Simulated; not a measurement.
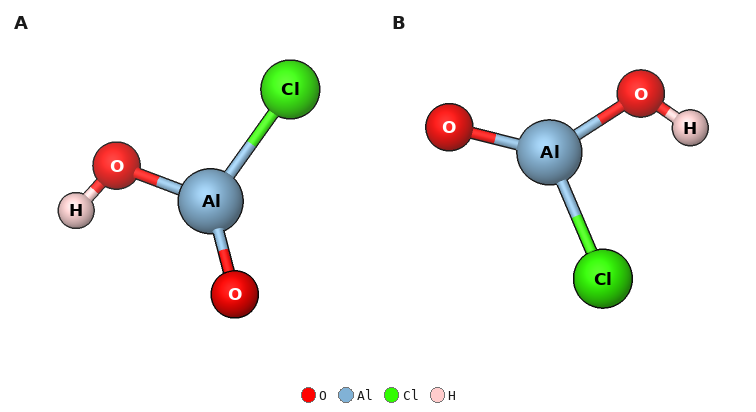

2 stationary structures of one formula. State: charge −1, singlet. Geometries: PBE-D4/def2-SVPD. Electronic energies: PBE-D4/def2-SVPD, without zero-point energy. No frequency run is at hand to confirm each as a minimum.

### Rank them by energy, lowest first.

A is lowest (Cs); B lies 0.4 kJ/mol above it (Cs).

Run times: of two timed runs behind this (inputs of 5 atoms), the shorter took 15 s of wall time and the longer 32 s, on 2 threads of Arm Neoverse V2. The hosts were shared, and the program was a development build.
